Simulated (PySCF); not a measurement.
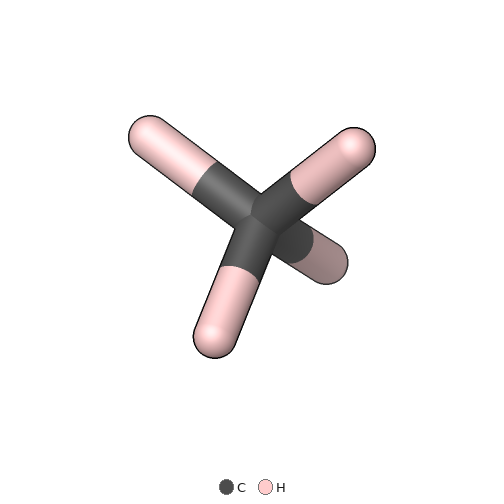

The geometry was computed by an optimisation with PBE0-D4/def2-TZVP. No frequency run is at hand to confirm it as a minimum. Method: RHF-CCSD(T), frozen core/def2-TZVPP, density fitting (PySCF 2.14.0).

Predict the main results.

The species is CH₄.
- T1 diagnostic: 0.007

Timing: a run of the CCSD(T)/def2-TZVPP calculation behind this (5 atoms in its input) took 4.8 s on 4 threads of Arm Neoverse V2. The host was shared with other jobs, which can slow a run.
